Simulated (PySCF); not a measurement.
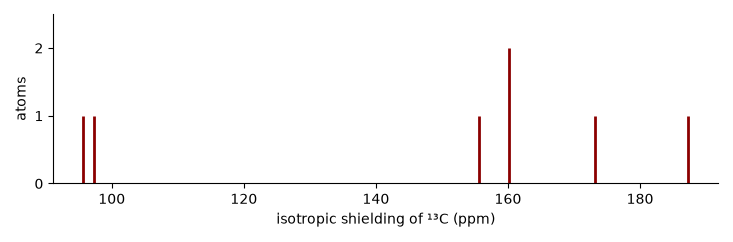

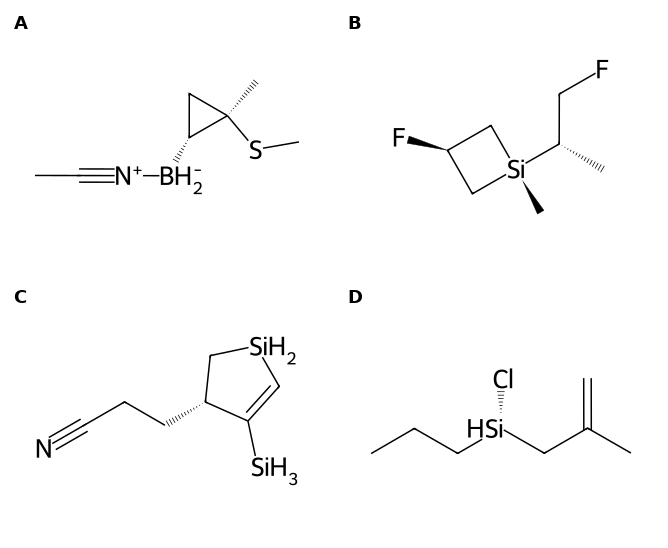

The sticks are computed shieldings of one of the molecules, for one fixed geometry (GFN2-xTB) with near-equal lines merged to their mean. Low shielding means a high chemical shift. Method: GIAO PBE0/pcSseg-1 NMR shielding, non-relativistic, gas phase (PySCF 2.14.0).

Which molecule gives this pattern?

B, `C[C@@H](CF)[Si@]1(C)C[C@@H](F)C1`. Its 7 C atoms give lines at 95.7, 97.4, 155.6, 160.1 (2 atoms), 173.2, 187.3 ppm.

The geometry is semi-empirical. Around B, Si such bond lengths and angles can be off by a tenth of an ångström or more and by several degrees, and values that hang on the shape move with them.

Run times: 4 timed runs behind this (PBE0/pcSseg-1 NMR shielding; inputs of 23 to 24 atoms) took 1.9 to 2.8 min of wall time each, on one thread of AMD EPYC. The hosts were shared with other jobs.
